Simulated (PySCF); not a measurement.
# C$_{2}$H$_{6}$OSi (SMILES C1OC[SiH2]1): what the fields show

Input

```
{"job": {"kind": "uv", "xc": "CAM-B3LYP", "basis": "def2-SVPD", "nstates": 8, "ntriplets": 3}, "charge": 0, "multiplicity": 1}
C     -0.491629     1.098703     0.171513
O      0.906914     1.006528    -0.140015
C      1.114278    -0.408139    -0.270721
Si    -0.725064    -0.805057     0.106440
H     -1.005356     1.697416    -0.586529
H     -0.627669     1.591406     1.138822
H      1.860996    -0.745615     0.454254
H      1.487980    -0.641419    -1.272142
H     -1.520384    -1.321414    -1.004956
H     -0.991183    -1.467754     1.380806
```

Run with:

```sh
OMP_NUM_THREADS=1 python probes_run.py task.json out
```

Geometry: GFN2-xTB.

Level of theory: CAM-B3LYP/def2-SVPD, SCF density, gas phase (PySCF).

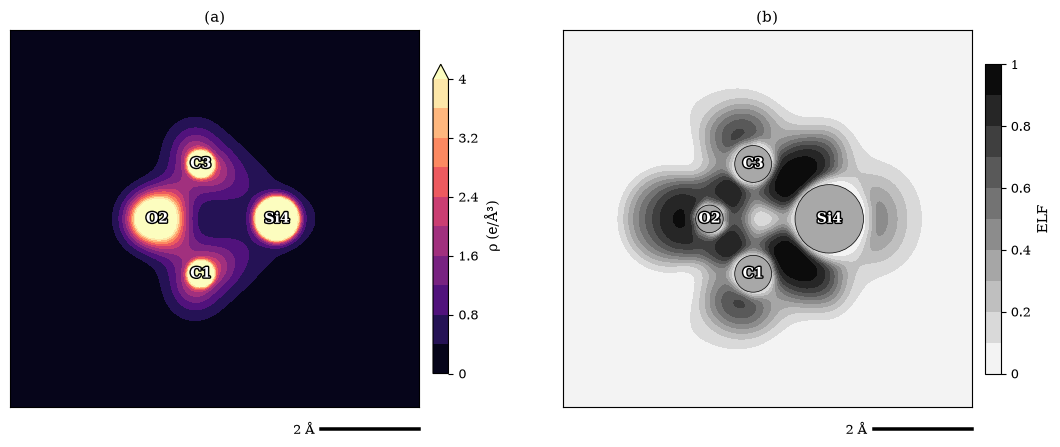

Figure 1. (a) total electron density; (b) electron localisation function on the plane of atoms O2, C3 and Si4. Grey discs cover the atomic cores in the ELF map.

Question: Interpret the plot.

Answer: The plane passes through C, O and Si nuclei.
C–O (1.44 Å): ρ at the midpoint is about 2 e/Å³, with its minimum of 1.7 e/Å³ about 0.5 Å from C; the ELF peaks at about 0.90 between the atoms: a shared but strongly polarised pair.
C–Si (1.92 Å): the density is about 0.91 e/Å³ at the midpoint; the ELF peaks at about 0.95 between the atoms, as expected for a shared electron pair.
The ELF also peaks beside O2, away from the bonds: lone-pair regions.

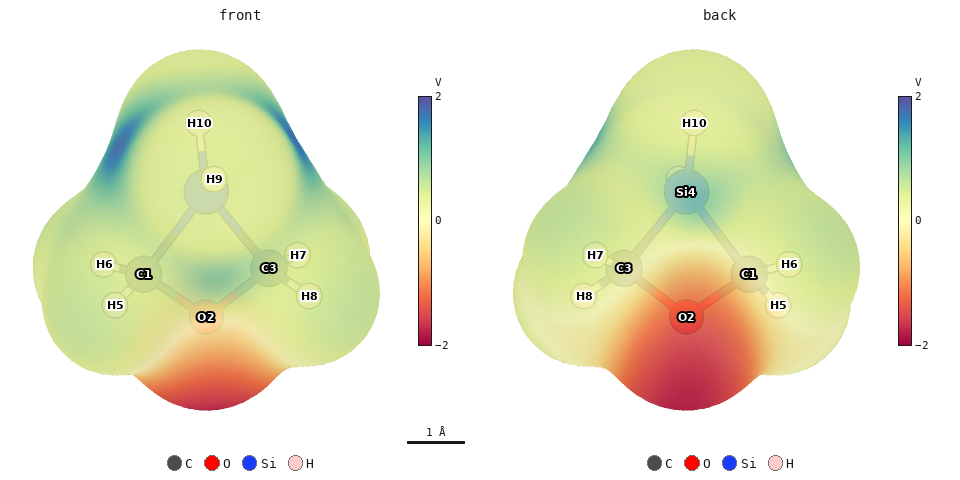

Figure 2. The electrostatic potential painted on the density surface at 0.002 e/bohr³, seen from the front and from behind; red is negative and blue positive.

Question: Where is the surface potential most negative and most positive?

Answer: The most negative region (about −1.8 V) lies over O2, the most positive (about +1.7 V) over Si4. O2 is a likely acceptor of a hydrogen bond.

Question: How polar is the molecule by this calculation?

Answer: Its dipole moment is 2.05 D.

The TDDFT CAM-B3LYP/def2-SVPD run behind this (10 atoms in its input) took 14 s of wall time on one thread of Arm Neoverse V2, with a peak memory of 0.53 GiB. The host was shared with other jobs.
